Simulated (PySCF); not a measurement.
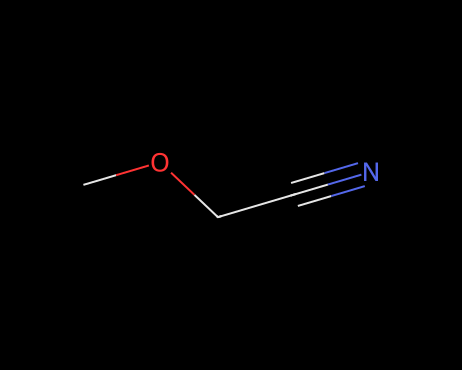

(Drawn from a calculation with PySCF.)

Skeletal drawing of a molecule.

Q: Give its SMILES.

A: COCC#N

Q: Give the formula, hydrogens included.

A: C3H5NO.

Q: An optimisation with PBE0-D3(BJ)/def2-SVP gave a structure of which point group?

A: C1. Other conformers may differ.

Run time: the PBE0-D3(BJ)/def2-SVP geometry optimisation behind this (10 atoms in its input) needed 18 s (wall time) on one thread of Arm Neoverse V2, with a peak memory of 0.38 GiB. The host was shared with other jobs.
